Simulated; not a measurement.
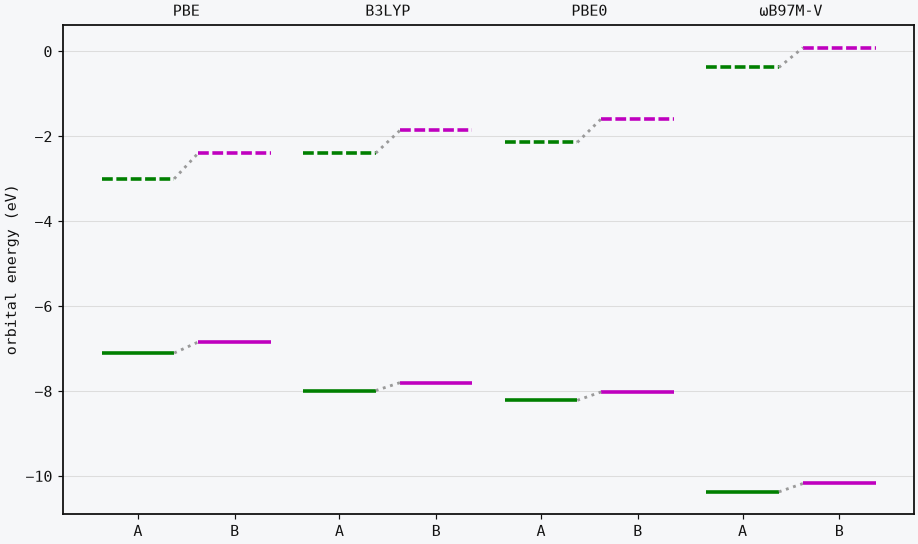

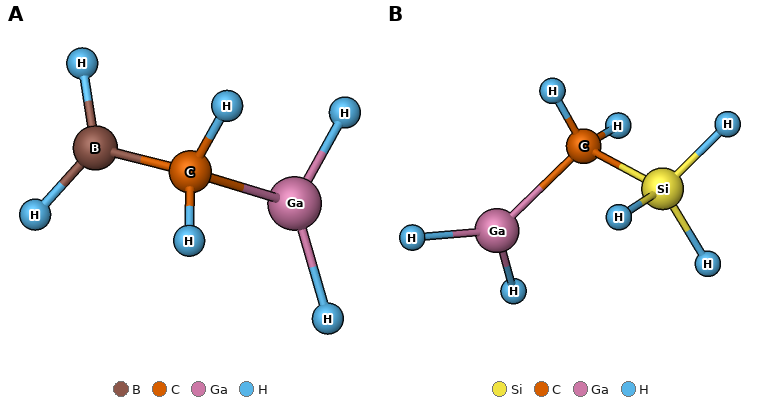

One change: A, CH₆BGa (SMILES B[CH2][GaH2]), becomes B, CH₇GaSi (SMILES [SiH3][CH2][GaH2]). BH₂ on C is replaced by SiH₃. HOMO (solid) and LUMO (dashed) computed in def2-TZVPP at PBE0-D4/def2-TZVP geometries, both minima by their frequencies, gas phase. Empty levels above zero depend strongly on the basis.

> What does the change do to HOMO and LUMO?

PBE: the HOMO rises by 0.26 eV, the LUMO rises by 0.61 eV, and the separation goes from 4.10 to 4.45 eV. B3LYP: the HOMO rises by 0.19 eV, the LUMO rises by 0.54 eV, and the separation goes from 5.59 to 5.94 eV. PBE0: the HOMO rises by 0.20 eV, the LUMO rises by 0.56 eV, and the separation goes from 6.07 to 6.43 eV. ωB97M-V: the HOMO rises by 0.20 eV, the LUMO rises by 0.47 eV, and the separation goes from 9.99 to 10.26 eV.

> Do the functionals agree on the effect?

They agree on the direction for both levels; the HOMO shift lies between 0.19 and 0.26 eV and the LUMO shift between 0.47 and 0.61 eV, while the separations themselves differ by up to 5.9 eV between functionals.
